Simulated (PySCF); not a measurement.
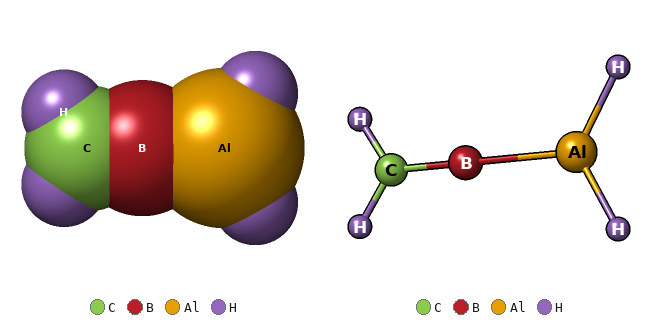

Two views of one molecule.

The geometry was computed by an optimisation with PBE0-D4/def2-TZVP. No frequency run is at hand to confirm it as a minimum.

Identify the structure.

It has 7 atoms: 1 carbon, 4 hydrogen, 1 aluminium and 1 boron (CH4AlB). This geometry has C2v symmetry. All atoms lie on one plane. Coordination: 1 C trigonal planar; 1 B linear; 1 Al trigonal planar.

Run time: the PBE0-D4/def2-TZVP run behind this (7 atoms in its input) needed 38 s (wall time) on 2 threads of Arm Neoverse V1. The host was shared, so the time is rough.
